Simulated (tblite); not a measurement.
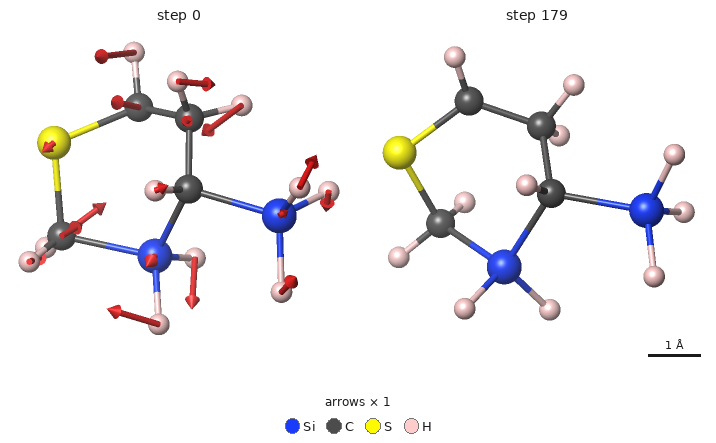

The structure of C$_{4}$H$_{11}$SSi$_{2}$ (multiplicity 2) before (left) and after (right) a relaxation, at one scale. The red arrows give the displacements, at their true length.

Style: ball-and-stick. Shown at a tilt.

Level of theory: GFN2-xTB geometry optimisation, gas phase in tblite. 

Describe what moved and what it gained.

After 179 geometry steps the energy has fallen by 18.1 kcal/mol. The atom that moves furthest after the best rigid fit is an H atom (1.95 Å). By element the largest moves are H 1.95 Å, C 1.09 Å, Si 0.42 Å, S 0.33 Å. Among the contacts that change: C–S 1.837 → 1.717 Å, C–C 1.483 → 1.551 Å, C–Si 1.852 → 1.903 Å, C–C 1.525 → 1.479 Å. Bond angles that change, for instance: C–C–S 109.4° → 123.4°, C–C–H 112.0° → 120.4°, Si–C–Si 106.4° → 114.4°.

The GFN2-xTB geometry optimisation behind this (18 atoms in its input) took 1.4 s of wall time on one thread of Arm Neoverse V2, with a peak memory of 0.18 GiB. The host was shared with other jobs, which can slow a run.
